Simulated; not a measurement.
Consider CH4AlClO···H2.

The calculation's input:

```
crystal:
  periodic: [false, false, false]
  atoms:
    - {symbol: Al, position_ang: [0.101682, 0.388279, 0.532672]}
    - {symbol: Cl, position_ang: [1.820623, 0.301029, 1.753863]}
    - {symbol: C, position_ang: [0.247580, 0.583828, -1.381918]}
    - {symbol: O, position_ang: [-1.409183, 0.469927, 1.291271]}
    - {symbol: H, position_ang: [0.331933, -2.081348, 0.455072]}
    - {symbol: H, position_ang: [-0.415890, -2.009490, 0.422517]}
    - {symbol: H, position_ang: [1.042654, -0.046239, -1.788204]}
    - {symbol: H, position_ang: [0.488631, 1.617446, -1.647328]}
    - {symbol: H, position_ang: [-0.690485, 0.325149, -1.878720]}
    - {symbol: H, position_ang: [-1.517445, 0.451320, 2.240774]}
basis:
  gaussian: {orbitals: def2-TZVPP}
hamiltonian: {xc: pbe0, dispersion: d4}
output: {orbitals: {seedname: orbitals}}
```

Command:

```sh
dft run in.yaml --threads 4 --pin off --events-out ev --progress --plain --max-ram 9574MiB
```

The reactant side of a reaction path; geometry: PBE0-D4/def2-TZVP.

The calculation used an electronic-structure code, RKS PBE0-D4/def2-TZVPP.

Q: Predict the electron density and electron localisation function between the atoms.

A: Al–O (1.69 Å): ρ is about 0.93 e/Å³ halfway; the ELF peaks at about 0.85 in the valence shell of O, 0.6 Å from its nucleus, and is about 0.45 at the midpoint.
C–Al (1.93 Å): ρ at the midpoint is about 0.75 e/Å³; the ELF peaks at about 0.95 in the valence shell of C, 0.7 Å from its nucleus, and is about 0.85 at the midpoint.
Al–Cl (2.11 Å): the density is about 0.72 e/Å³ at the midpoint; the ELF peaks at about 0.85 in the valence shell of Cl, 0.9 Å from its nucleus, and is about 0.80 at the midpoint.
O–H (0.96 Å): ρ is about 3.8 e/Å³ halfway; the ELF climbs to about 1 towards the hydrogen, as it does in any bond to H (an ordinary covalent bond to hydrogen).

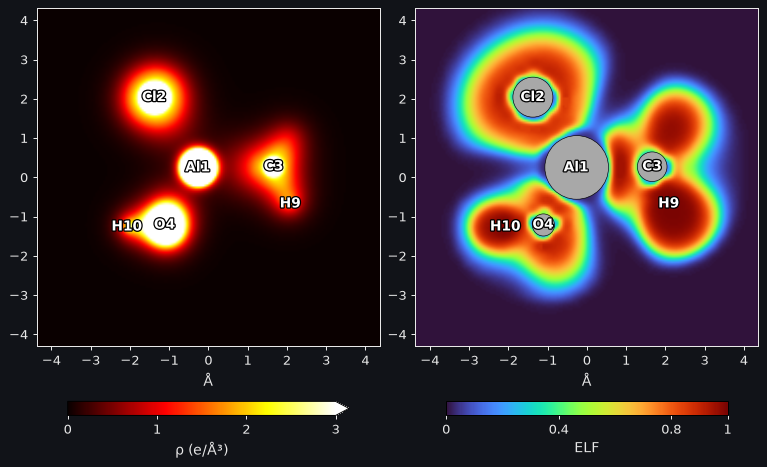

Computed electron density and electron localisation function on the plane of atoms Al1, O4 and H10, in this order. Grey discs cover the atomic cores in the ELF map. 

The PBE0-D4/def2-TZVPP run behind this (10 atoms in its input) needed 2.5 s of wall time on 4 threads of Arm Neoverse V1. The host was shared, and the program was a development build.
